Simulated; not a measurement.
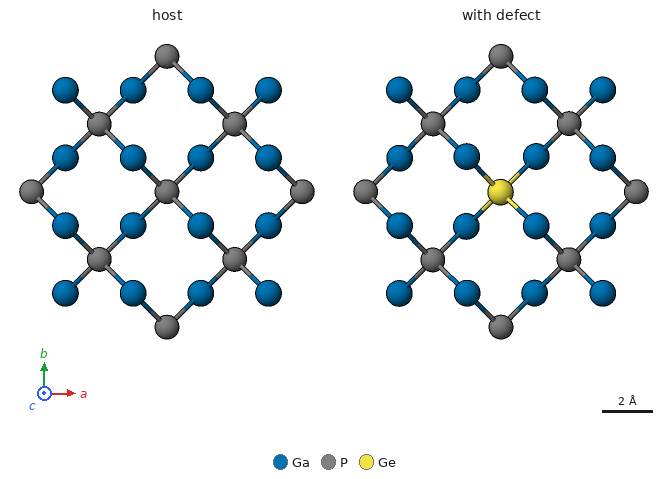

Left: perfect GaP. Right: the same region with one point defect, after relaxing the atoms in a supercell of 64 sites. A ball-and-stick model of the atoms within 6.0 Å of one point, in a slice 4.2 Å thick across the line of sight, seen along the c axis.

Theory: DFT, PBEsol, PAW, plane waves. Set-up: plane-wave cutoff 420 eV; k-point mesh 1 × 1 × 1; mesh shifted by (0.25, 0.25, 0.25); collinear spin. Fermi-Dirac smearing of 0.01 eV. A uniform background neutralises the charged cell. The axes drawn are those of the host's conventional cell.

### What kind of defect was made?

A phosphorus atom is replaced by germanium.

The charge state of the cell is +1.

### What does the relaxation do around it?

In the host the P atom has 4 Ga at 2.35 Å; the Ge atom ends with 4 Ga at 2.37 to 2.44 Å. Of the host's atoms, a gallium atom moves furthest from its site, by 0.08 Å. The cell's net moment is 1.99 μB.

Limits of the set-up: the cell is charged, on a uniform background, and energies carry no finite-size correction.

The PBEsol relaxation behind this (64 atoms in its input) took 5.3 s (wall time) on one NVIDIA GB200 GPU, with 8 threads of Arm Neoverse V2. The machine was shared with other jobs. The program was a development build.
